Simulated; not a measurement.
# Sr3NbO2: one candidate of a structure search

Aim: relax a trial structure of Sr3NbO2 and see where it ends.

Computed with an electronic-structure code (DFT PBE, scalar-relativistic, plane waves, PAW, unless a step's input says otherwise).

1 further run of the same task is left out (set aside as unsound or not needed).

## (1) The structure to begin with

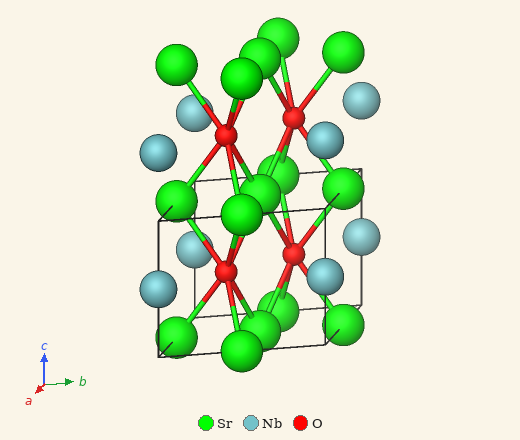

Start, viewed slightly off an axis; strontium green, niobium teal, oxygen red. 1×1×2 cells are drawn. Atoms on the faces are drawn again on the opposite ones.

Structure file:

```
CELL_PARAMETERS angstrom
6.00755 0.00000 0.00000
-3.00378 5.20269 0.00000
0.00000 0.00000 4.79803
ATOMIC_POSITIONS crystal
Sr 0.50000 0.00000 0.00000
Sr 0.00000 0.50000 0.00000
Sr 0.50000 0.50000 0.00000
Nb 0.00000 0.00000 0.50000
O 0.33333 0.66667 0.50000
O 0.66667 0.33333 0.50000
```

Recipe of the guess: random cell by space group and Wyckoff sites (P6/mmm, No. 191). Lengths come from tabulated atomic sizes and are only a guess.

## (2) The guess as it stands, on a coarse mesh

Input file input.yaml:

```yaml
crystal:
  lattice:
    - [6.0075507, 0.0, 0.0]
    - [-3.00377535, 5.20269152, 0.0]
    - [0.0, 0.0, 4.79803324]
  atoms:
    - { symbol: Sr, position: [0.5, 0.0, 0.0] }
    - { symbol: Sr, position: [0.0, 0.5, 0.0] }
    - { symbol: Sr, position: [0.5, 0.5, 0.0] }
    - { symbol: Nb, position: [0.0, 0.0, 0.5] }
    - { symbol: O, position: [0.33333333, 0.66666667, 0.5] }
    - { symbol: O, position: [0.66666667, 0.33333333, 0.5] }
basis:
  ecutwfc: 420
kpoints:
  mp_grid: { grid: [3, 3, 4] }
hamiltonian:
  xc: pbe
scf:
  occupations: { method: gaussian, width: 0.1 }
  lower_state_search: "off"
output:
  forces: true
  stress: true
  eigenvalues: true
```

Started as:

```console
$ dft run input.yaml --threads 1 --pin off --max-ram 2560MiB --backend cpu --events-out ev --progress --plain --runs-dir out
```

Standard output, shortened:

```text
[...]
SCF converged after 10 iterations
Free energy (F): -16313.008505 eV
[...]
E sigma→0 (E₀):  -16312.972373 eV
Entropy (-TS):   -0.072264 eV (-12.044 meV/atom)
Fermi energy:    8.502346 eV
[...]
--- Forces (eV/Å), atoms counted from 1 ---
  atom   1  Sr     0.00000000    -0.00000000     0.00000000
  atom   2  Sr    -0.00000000    -0.00000000     0.00000000
  atom   3  Sr     0.00000000     0.00000000     0.00000000
  atom   4  Nb     0.00000000     0.00000000     0.00000000
  atom   5  O      0.00000000    -0.00000000     0.00000000
  atom   6  O     -0.00000000     0.00000000     0.00000000
[...]
--- Stress (GPa, compression-positive) ---
        5.411893       0.000000       0.000000
       -0.000000       5.411893       0.000000
        0.000000       0.000000     -27.668371
  P = ⅓ Tr σ = -5.6149 GPa (-56.149 kbar)
--- Band table (eV; the first three rows and the last of 9) ---
[...]
```

It took 8.6 s on 1 thread of Intel Xeon at 2.50GHz (Skylake/Cascade Lake), shared host; peak memory 0.42 GiB.

From the probe: pressure -5.6 GPa, largest force 0.00 eV/Å, gap on this mesh none (metal). A cheap, loose relaxation comes first.

## (3) A loose first relaxation

input.yaml, as its differences from that of step 2:

```diff
@@ -25 +25,9 @@
   eigenvalues: true
+  populations: true
+magnetization:
+  spin_polarized: true
+relax:
+  adjacent_minimum: "off"
+  f_tol: 0.04
+  max_steps: 70
+  cell: { stress_tol: 0.4 }
```

Started as:

```console
$ dft run input.yaml --threads 1 --pin off --max-ram 2560MiB --backend cpu --events-out ev --progress --plain --runs-dir out
```

Standard output:

```text
Warning: RAYON_NUM_THREADS=1 ignored (pool sized by the plan → 1); use --threads N
band count auto-derived: 35 (N_el = 55.0; filled up to band 28; 34 by the electrons, moments and atoms)
Engine: dft, x86_64-unknown-linux-gnu
Pseudopotentials: kind: paw
Pseudopotential: Sr, paw, valence charge 10, recommended cutoff 420 eV (normal), Sr.paw
Pseudopotential: Nb, paw, valence charge 13, recommended cutoff 420 eV (normal), Nb.paw
Pseudopotential: O, paw, valence charge 6, recommended cutoff 420 eV (normal), O.paw
Functional definition: PBE
  parameter kappa = 0.804
  parameter beta = 0.06672455060314922
  exchange = pbe_x(kappa = kappa, mu = beta*pi^2/3)
  correlation = pbe_c(beta = beta)
Crystal: 6 atoms, lattice volume = 149.965 Å³
Basis set: ecut = 420 eV, 2879 PW (Γ), exchange–correlation on 90×90×72 points (8 copies of the dense FFT grid, shifted against one another)
Bands: 35, of which v1, the nominal top of the filled ones, is band 28 counted from 1 (27 counted from 0)
Symmetry: 24 space group operations
Space group: P6/mmm (ITA 191), of the structure as read, at distance tolerance 5.3e-5 Å
k-points: 9 of 36
Non-local potential: Sr, projectors of the file, l = 0: 3, l = 1: 2, l = 2: 2
Non-local potential: Nb, projectors of the file, l = 0: 3, l = 1: 2, l = 2: 2, l = 3: 1
Non-local potential: O, projectors of the file, l = 0: 2, l = 1: 2, l = 2: 1
PAW form: soft (Blöchl's): semilocal exchange-correlation on the pseudo side does not see the compensation charge
PAW one-centre angular grid: Sr, 110 points (default); XC on 64 Gauss nodes
PAW one-centre angular grid: Nb, 590 points (default); XC on 64 Gauss nodes
PAW one-centre angular grid: O, 110 points (default); XC on 64 Gauss nodes
Initial density: superposition of atomic densities (chi_scale 0.1, normalization cell, long waves kept (reshape's long-wave potential 0.05 eV rms))
Initial wavefunctions: pseudopotential atomic-orbital guess
Functional: x = pbe(κ = 0.804, μ = 0.2195149727645171), c = pbe(β = 0.06672455060314922)
SCF iter   1: F=—  HF=-16331.279847 eV  |F-HF|=—  |Δ(HF+E_count)|=         —  Δρ=1.30e-1 (↑1.30e-1 ↓1.30e-1)  dr2=1.88e2  dr2_m=0.00e0  M=0.000 μB ∫|m|=0.000 μB  β_m=0.30  ethr=3.10e-3  ⟨swp⟩=13.2  Hψ=2316  notcnv=0
preconditioner: auto → Kerker (q_TF=auto, 2.308 Å⁻¹)  [metal: Δε(μ)=0.014 eV  Ē_g=4.502 eV  σ=0.100 eV  W_gap=0.08  n_scr=26 (ndim 8)  ℏωp=14.5 eV  f_vac=0.000  D(μ)=14.42/eV (n_scr^D=186)]
spin=Collinear: Kerker preconditioning applied to the charge; magnetization (m = ρ↑ − ρ↓) channel mixes plain (no charge-response kernel on spin).
SCF iter   2: F=—  HF=-16315.384694 eV  |F-HF|=—  |Δ(HF+E_count)|=    1.59e1  Δρ=4.30e-2 (↑4.30e-2 ↓4.30e-2)  dr2=1.88e1  dr2_m=0.00e0  M=0.000 μB ∫|m|=0.000 μB  β_m=0.28  ethr=3.10e-3  ⟨swp⟩=4.9  Hψ=909  notcnv=0  defer=6
SCF iter   3: F=—  HF=-16313.550389 eV  |F-HF|=—  |Δ(HF+E_count)|=    1.83e0  Δρ=1.69e-2 (↑1.69e-2 ↓1.69e-2)  dr2=2.65e0  dr2_m=0.00e0  M=0.000 μB ∫|m|=0.000 μB  β_m=0.35  ethr=3.10e-3  ⟨swp⟩=3.4  Hψ=597  notcnv=0  defer=7
SCF iter   4: F=—  HF=-16313.262588 eV  |F-HF|=—  |Δ(HF+E_count)|=   2.88e-1  Δρ=1.00e-2 (↑1.00e-2 ↓1.00e-2)  dr2=1.24e0  dr2_m=0.00e0  M=0.000 μB ∫|m|=0.000 μB  β_m=0.57  ethr=3.10e-3  ⟨swp⟩=2.0  Hψ=388  notcnv=0  defer=6
SCF iter   5: F=—  HF=-16308.533314 eV  |F-HF|=—  |Δ(HF+E_count)|=    4.73e0  Δρ=5.57e-2 (↑5.57e-2 ↓4.90e-2)  dr2=1.48e0  dr2_m=3.42e0  M=7.708 μB ∫|m|=7.708 μB  ethr=2.25e-3  ⟨swp⟩=2.6  Hψ=387  notcnv=0  defer=8
Mixer restart at iter 5: flushing history
SCF iter   6: F=—  HF=-16313.525273 eV  |F-HF|=—  |Δ(HF+E_count)|=         —  Δρ=2.47e-2 (↑1.98e-2 ↓2.47e-2)  dr2=1.39e0  dr2_m=3.24e-1  M=5.269 μB ∫|m|=5.303 μB  β_m=0.57  ethr=2.25e-3  ⟨swp⟩=5.7  Hψ=1710  notcnv=0  defer=7
SCF iter   7: F=—  HF=-16313.497080 eV  |F-HF|=—  |Δ(HF+E_count)|=   2.82e-2  Δρ=1.44e-2 (↑1.44e-2 ↓1.05e-2)  dr2=2.44e-1  dr2_m=1.40e-1  M=4.943 μB ∫|m|=4.967 μB  β_m=0.68  ethr=2.25e-3  ⟨swp⟩=2.9  Hψ=1153  notcnv=0  defer=27
SCF iter   8: F=—  HF=-16313.616196 eV  |F-HF|=—  |Δ(HF+E_count)|=   1.19e-1  Δρ=9.42e-3 (↑3.11e-3 ↓9.42e-3)  dr2=1.87e-1  dr2_m=2.82e-2  M=4.903 μB ∫|m|=4.918 μB  β_m=0.73  ethr=4.44e-4  ⟨swp⟩=2.3  Hψ=1086  notcnv=0  defer=27
SCF iter   9: F=—  HF=-16313.644163 eV  |F-HF|=—  |Δ(HF+E_count)|=   2.80e-2  Δρ=5.99e-3 (↑5.99e-3 ↓1.84e-3)  dr2=9.71e-2  dr2_m=8.73e-3  M=4.722 μB ∫|m|=4.751 μB  β_m=0.66  ethr=3.40e-4  ⟨swp⟩=2.3  Hψ=970  notcnv=0  defer=22
SCF iter  10: F=—  HF=-16313.641110 eV  |F-HF|=—  |Δ(HF+E_count)|=   3.05e-3  Δρ=2.35e-3 (↑2.35e-3 ↓1.03e-3)  dr2=1.38e-2  dr2_m=2.71e-3  M=4.656 μB ∫|m|=4.687 μB  β_m=0.83  ethr=1.77e-4  ⟨swp⟩=1.6  Hψ=829  notcnv=0  defer=22
SCF iter  11: F=—  HF=-16313.643677 eV  |F-HF|=—  |Δ(HF+E_count)|=   2.57e-3  Δρ=1.17e-3 (↑1.17e-3 ↓2.83e-4)  dr2=4.13e-3  dr2_m=5.78e-4  M=4.663 μB ∫|m|=4.701 μB  β_m=0.92  ethr=2.51e-5  ⟨swp⟩=2.1  Hψ=948  notcnv=0  defer=22
SCF iter  12: F=—  HF=-16313.643616 eV  |F-HF|=—  |Δ(HF+E_count)|=   6.05e-5  Δρ=2.16e-4 (↑2.16e-4 ↓2.11e-4)  dr2=2.73e-4  dr2_m=3.84e-5  M=4.640 μB ∫|m|=4.683 μB  β_m=0.94  ethr=7.50e-6  ⟨swp⟩=2.0  Hψ=750  notcnv=0  defer=22
SCF iter  13: F=—  HF=-16313.643726 eV  |F-HF|=—  |Δ(HF+E_count)|=   1.10e-4  Δρ=1.19e-4 (↑1.19e-4 ↓1.19e-4)  dr2=1.45e-4  dr2_m=1.05e-5  M=4.633 μB ∫|m|=4.680 μB  β_m=0.97  ethr=4.97e-7  ⟨swp⟩=2.0  Hψ=980  notcnv=0  defer=22
SCF iter  14: F=—  HF=-16313.643742 eV  |F-HF|=—  |Δ(HF+E_count)|=   1.56e-5  Δρ=7.84e-5 (↑7.84e-5 ↓5.25e-5)  dr2=4.37e-5  dr2_m=3.27e-6  M=4.632 μB ∫|m|=4.679 μB  β_m=0.99  ethr=2.64e-7  ⟨swp⟩=2.0  Hψ=932  notcnv=0  defer=22
SCF iter  15: F=—  HF=-16313.643873 eV  |F-HF|=—  |Δ(HF+E_count)|=   1.31e-4  Δρ=9.47e-6 (↑9.47e-6 ↓5.08e-6)  dr2=3.20e-7  dr2_m=2.60e-8  M=4.632 μB ∫|m|=4.679 μB  β_m=0.99  ethr=7.94e-8  ⟨swp⟩=2.1  Hψ=953  notcnv=0  defer=25
iter 16 did not close the SCF: its close was put off until two iterations running show no level that it waits for move by more than its bar (scf_convergence_deferred on its scf_iter line)
SCF iter  16: F=-16313.643873 eV  HF=-16313.643873 eV  |F-HF|=2.34e-8  |Δ(HF+E_count)|=   1.36e-7  Δρ=2.95e-6 (↑2.95e-6 ↓2.22e-6)  dr2=5.24e-8  dr2_m=4.62e-9  M=4.632 μB ∫|m|=4.678 μB  β_m=1.00  ethr=1.82e-10  ⟨swp⟩=11.3  Hψ=3321  notcnv=0
iter 17 did not close the SCF: its close was put off until two iterations running show no level that it waits for move by more than its bar (scf_convergence_deferred on its scf_iter line)
SCF iter  17: F=-16313.643873 eV  HF=-16313.643873 eV  |F-HF|=6.00e-11  |Δ(HF+E_count)|=   1.30e-8  Δρ=9.50e-7 (↑9.50e-7 ↓4.57e-7)  dr2=1.62e-9  dr2_m=3.87e-10  M=4.632 μB ∫|m|=4.678 μB  β_m=1.00  ethr=9.53e-11  ⟨swp⟩=2.3  Hψ=2195  notcnv=0
SCF iter  18: F=-16313.643873 eV  HF=-16313.643873 eV  |F-HF|=1.42e-10  |Δ(HF+E_count)|=  8.73e-10  Δρ=2.61e-7 (↑2.61e-7 ↓1.83e-7)  dr2=3.48e-10  dr2_m=3.32e-11  M=4.632 μB ∫|m|=4.678 μB  ethr=2.95e-12  ⟨swp⟩=1.1  Hψ=1727  notcnv=0
SCF 1 converged in 18 iterations: F = -16313.643873 eV  dr2 = 3.48e-10
relax step   1: F+E_penalty+E_count = -16313.64387315 eV  Δ(F+E_penalty+E_count) = +0.000e0 eV  max|allowed force component| = 1.581e-17 eV/Å  Δτ_max = 0.0000 Å  P = -3.976 GPa  Ω = 149.965 Å³  (18 SCF iters, dr2 threshold 1.00e-7 eV, accepted)
[... from here on, the SCF cycles and remarks between the steps are left out ...]
relax step   2: F+E_penalty+E_count = -16315.17109635 eV  Δ(F+E_penalty+E_count) = -1.527e0 eV  max|allowed force component| = 1.966e-17 eV/Å  Δτ_max = 0.0000 Å  P = -3.817 GPa  Ω = 146.691 Å³  energy of the carried Pulay correction = +3.536e-3 eV  (12 SCF iters, dr2 threshold 6.00e-7 eV, accepted)
relax step   3: F+E_penalty+E_count = -16316.73898166 eV  Δ(F+E_penalty+E_count) = -1.568e0 eV  max|allowed force component| = 1.850e-17 eV/Å  Δτ_max = 0.0000 Å  P = -3.391 GPa  Ω = 142.968 Å³  energy of the carried Pulay correction = +7.615e-3 eV  (13 SCF iters, dr2 threshold 6.00e-7 eV, accepted)
relax step   4: F+E_penalty+E_count = -16318.28707250 eV  Δ(F+E_penalty+E_count) = -1.548e0 eV  max|allowed force component| = 1.812e-17 eV/Å  Δτ_max = 0.0000 Å  P = -2.543 GPa  Ω = 139.047 Å³  energy of the carried Pulay correction = +1.201e-2 eV  (10 SCF iters, dr2 threshold 6.00e-7 eV, accepted)
relax step   5: F+E_penalty+E_count = -16319.58887480 eV  Δ(F+E_penalty+E_count) = -1.302e0 eV  max|allowed force component| = 2.525e-17 eV/Å  Δτ_max = 0.0000 Å  P = -0.771 GPa  Ω = 134.666 Å³  energy of the carried Pulay correction = +1.703e-2 eV  (7 SCF iters, dr2 threshold 6.00e-7 eV, accepted)
relax step   6: F+E_penalty+E_count = -16320.89199174 eV  Δ(F+E_penalty+E_count) = -1.303e0 eV  max|allowed force component| = 1.253e-18 eV/Å  Δτ_max = 0.0000 Å  P = -2.380 GPa  Ω = 139.470 Å³  energy of the carried Pulay correction = +1.197e-2 eV  (10 SCF iters, dr2 threshold 6.00e-7 eV, accepted)
relax step   7: F+E_penalty+E_count = -16321.49931177 eV  Δ(F+E_penalty+E_count) = -6.073e-1 eV  max|allowed force component| = 2.433e-18 eV/Å  Δτ_max = 0.0000 Å  P = +0.418 GPa  Ω = 133.000 Å³  energy of the carried Pulay correction = +1.932e-2 eV  (8 SCF iters, dr2 threshold 6.00e-7 eV, accepted)
relax step   8: F+E_penalty+E_count = -16321.64792451 eV  Δ(F+E_penalty+E_count) = -1.486e-1 eV  max|allowed force component| = 4.530e-18 eV/Å  Δτ_max = 0.0000 Å  P = -0.460 GPa  Ω = 134.100 Å³  energy of the carried Pulay correction = +1.823e-2 eV  (8 SCF iters, dr2 threshold 6.00e-7 eV, accepted)
relax step   9: F+E_penalty+E_count = -16321.65114940 eV  Δ(F+E_penalty+E_count) = -3.225e-3 eV  max|allowed force component| = 4.626e-18 eV/Å  Δτ_max = 0.0000 Å  P = +0.106 GPa  Ω = 133.010 Å³  energy of the carried Pulay correction = +1.945e-2 eV  (6 SCF iters, dr2 threshold 6.00e-7 eV, accepted)
relax step  10: F+E_penalty+E_count = -16321.77617540 eV  Δ(F+E_penalty+E_count) = -1.250e-1 eV  max|allowed force component| = 6.072e-18 eV/Å  Δτ_max = 0.0000 Å  P = +1.153 GPa  Ω = 133.010 Å³  stress off target by 1.70e0 GPa  SCF on the basis re-selected at this cell (its energy is not comparable with the rows above)  (7 SCF iters)
relax step  11: F+E_penalty+E_count = -16321.78872601 eV  Δ(F+E_penalty+E_count) = -1.255e-2 eV  max|allowed force component| = 6.264e-18 eV/Å  Δτ_max = 0.0000 Å  P = +0.208 GPa  Ω = 135.158 Å³  energy of the carried Pulay correction = -2.420e-3 eV  (7 SCF iters, dr2 threshold 6.00e-7 eV, accepted)
relax step  12: F+E_penalty+E_count = -16321.79133430 eV  Δ(F+E_penalty+E_count) = -2.608e-3 eV  max|allowed force component| = 4.819e-18 eV/Å  Δτ_max = 0.0000 Å  P = +0.242 GPa  Ω = 135.158 Å³  stress off target by 3.01e-1 GPa  SCF on the basis re-selected at this cell (its energy is not comparable with the rows above)  (4 SCF iters)
basis re-selected at this cell: Δ(F+E_penalty+E_count) = -2.608e-3 eV, ΔP = +0.034 GPa vs the last step (what re-selecting the basis moved, of the pressure what is left beyond the Pulay correction that the steps carried, after the strain that the cell walked since its last selection, with what the two solves' SCF thresholds leave and, on support functions, any second-order correction that the steps lacked; it is no measure of the basis error at this ecutwfc). This SCF's stress stands 3.01e-1 GPa from its target on what of the cell is left free (relax.cell.stress_tol is 4.00e-1 GPa) and its largest allowed force component is 4.82e-18 eV/Å (relax.f_tol is 4.00e-2 eV/Å): within both
SCF converged after 4 iterations
Magnetization: 4.0846 μB (29.5423 up, 25.4577 down)
Absolute magnetization: 4.0906 μB (∫|ρ↑−ρ↓|, with the PAW one-centre terms)
Spin contamination: 0.0128 ħ² per cell (⟨S²⟩ above its minimum at these occupations)
Per-site moments (μB) at R_I (Å): [(0.03299644082010972, 1.0631374257067097), (0.03299644082010925, 1.0631374257067097), (0.03299644082010929, 1.0631374257067099), (2.397758906205038, 1.340776763277322), (0.06001026266746428, 1.0631374257067097), (0.06001026266746398, 1.0631374257067097)]
Free energy (F): -16321.791334 eV
Harris-Foulkes:  -16321.791334 eV  (|F-HF|=2.02e-9)
Internal energy: -16321.776242 eV  (E = F + TS)
E sigma→0 (E₀):  -16321.783788 eV
Entropy (-TS):   -0.015093 eV (-2.515 meV/atom)
Fermi energy:    9.649838 eV
--- Per-component energies (eV) ---
  E_band       = -401.527953
  E_kinetic    = 1481.097313
  E_local      = -3576.098785  (includes V_loc(G=0)·N_el)
  E_nonlocal   = 825.880209
  E_hartree    = 1028.605729
  E_xc         = -844.103118
  E_vxc        = -888.735380  (∫ρ·V_xc dr)
  E_paw        = -11473.611143  (= ΣΔE_a)
  E_vpaw       = -300.886462  (= ΣTr[D̂ρ^β])
  E_aug_tail   = 0.004818  (compensation charges beyond the density's cutoff)
  E_ewald      = -3763.551265
  E_smearing   = -0.015093  (= −TS)
  E_closure    = -0.000000  (closes the sum)
  Σ components = -16321.791334   (vs F -16321.791334, Δ=0.00e0)
--- Forces (eV/Å), atoms counted from 1 ---
  atom   1  Sr    -0.00000000    -0.00000000     0.00000000
  atom   2  Sr     0.00000000     0.00000000     0.00000000
  atom   3  Sr     0.00000000     0.00000000     0.00000000
  atom   4  Nb    -0.00000000     0.00000000     0.00000000
  atom   5  O      0.00000000     0.00000000     0.00000000
  atom   6  O      0.00000000    -0.00000000     0.00000000
  max |Σ_I F_I| component: 2.31e-18 eV/Å
--- Stress (GPa, compression-positive) ---
        0.300649       0.000000       0.000000
        0.000000       0.300649       0.000000
        0.000000       0.000000       0.124775
  P = ⅓ Tr σ = 0.2420 GPa (2.420 kbar)
--- Band table (eV; the first three rows and the last of 18) ---
  k-point 0 ↑: bands = ["-45.5703", "-25.6896", "-25.5784", "-25.5784", "-21.7705", "-21.7705", "-21.5115", "-9.8050", "-8.0058", "-8.0058", "-7.9667", "-7.5075", "-7.2892", "-7.2892", "-7.2312", "-7.0968", "-7.0968", "-5.7860", "5.4121", "5.4121", "5.5899", "6.4603", "6.7623", "6.7623", "7.3167", "8.0834", "8.6918", "8.6918", "10.6213", "10.6213", "10.9018", "10.9018", "11.0918", "11.7853", "11.7853"]
[... 3 lines left out ...]
--- Relaxed structure (10 steps of the walk, 10 accepted, 2 SCFs on fresh bases) ---
  F+E_penalty+E_count = -16321.79133430 eV   max|allowed force component| = 4.819e-18 eV/Å   (the final SCF, on the basis selected at the relaxed cell)
  cell:  # Å, volume = 135.1581 Å³
    - [6.9293004776511, 1.146998312742915e-34, 0.0]
    - [-3.46465023882555, 6.000950244101495, 0.0]
    - [0.0, 0.0, 3.250367910975326]
  atoms:
    - { symbol: Sr, position: [0.49999999999999994, 1.7200033148876817e-35, 0.0] }
    - { symbol: Sr, position: [-2.7755575615628914e-17, 0.4999999999999999, 0.0] }
    - { symbol: Sr, position: [0.4999999999999999, 0.4999999999999999, 0.0] }
    - { symbol: Nb, position: [8.960535777138953e-36, -8.153409180740012e-36, 0.4999999999999999] }
    - { symbol: O, position: [0.33333333333333326, 0.6666666666666665, 0.4999999999999999] }
    - { symbol: O, position: [0.6666666666666665, 0.33333333333333326, 0.4999999999999999] }
--- Löwdin populations: 6 sites ---
  site symbol       q [e]    m [muB]
     0     Sr      8.4675     0.0735
     1     Sr      8.4675     0.0735
     2     Sr      8.4675     0.0735
     3     Nb     13.7146     3.4787
     4      O      7.3566     0.0601
     5      O      7.3566     0.0601
  spilling = 0.021272 (of n_electrons = 55.000000)
```

Wall time 3.4 min (1 thread of Intel Xeon at 2.50GHz (Skylake/Cascade Lake), shared host); peak memory 0.49 GiB.

The steps of the relaxation:

| step | E - E(step 1) (eV/cell) | largest force component (eV/Å) | pressure (GPa) | volume (Å³) |
| --- | --- | --- | --- | --- |
| 1 | 0.0000 | 0.0000 | -3.98 | 149.96 |
| 2 | -1.5272 | 0.0000 | -3.82 | 146.69 |
| 3 | -3.0951 | 0.0000 | -3.39 | 142.97 |
| 4 | -4.6432 | 0.0000 | -2.54 | 139.05 |
| 5 | -5.9450 | 0.0000 | -0.77 | 134.67 |
| 6 | -7.2481 | 0.0000 | -2.38 | 139.47 |
| 7 | -7.8554 | 0.0000 | 0.42 | 133.00 |
| 8 | -8.0041 | 0.0000 | -0.46 | 134.10 |
| 9 | -8.0073 | 0.0000 | 0.11 | 133.01 |
| 10 | -8.1323 | 0.0000 | 1.15 | 133.01 |
| 11 | -8.1449 | 0.0000 | 0.21 | 135.16 |
| 12 | -8.1475 | 0.0000 | 0.24 | 135.16 |

Step 1 is the start. Steps 10, 12 each repeat the geometry before them on a plane-wave basis chosen anew, so the energy can jump there without any move.

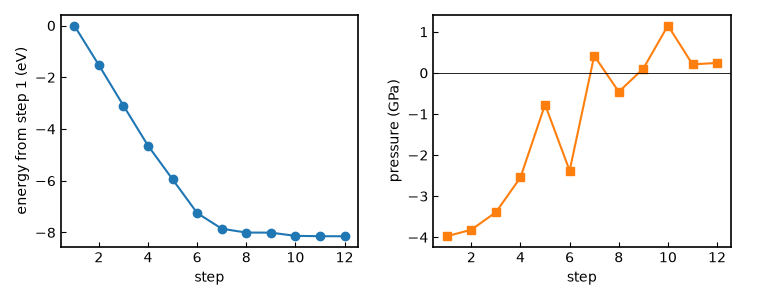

Energy and pressure along the relaxation.

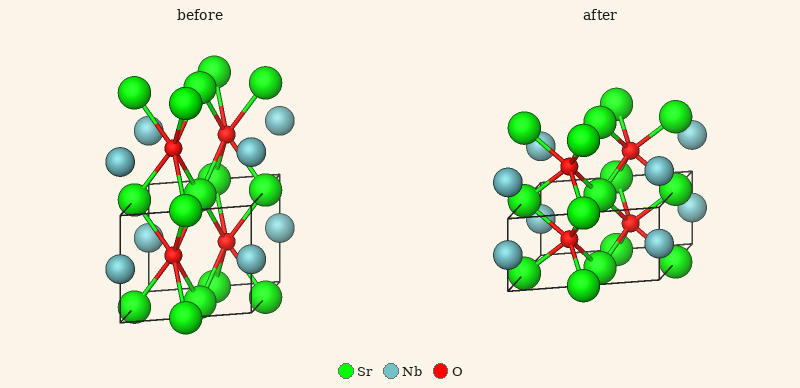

The structure before (left) and after (right) the relaxation, drawn at the same scale.

|  | before | after | change |
| --- | --- | --- | --- |
| a (Å) | 6.008 | 6.929 | +15.3 % |
| b (Å) | 6.008 | 6.929 | +15.3 % |
| c (Å) | 4.798 | 3.250 | -32.3 % |
| volume (Å³/atom) | 24.99 | 22.53 | -9.9 % |
| shortest distance (Å) | 2.960 | 2.577 | -12.9 % |
| space group (0.01 Å) | P6/mmm | P6/mmm | same |

Forces and stress were held to the start's 24 operations: a distortion of lower symmetry was not tested.

By site:

| atom | moment in the atom's sphere (μB) | Löwdin electrons |
| --- | --- | --- |
| Sr1 | 0.03 | 8.47 |
| Sr2 | 0.03 | 8.47 |
| Sr3 | 0.03 | 8.47 |
| Nb4 | 2.40 | 13.71 |
| O5 | 0.06 | 7.36 |
| O6 | 0.06 | 7.36 |

The Löwdin counts miss 1.17 of the 55 electrons, which the atomic orbitals do not span, so they are no charges.

(Part 1 of 2 ends here.)
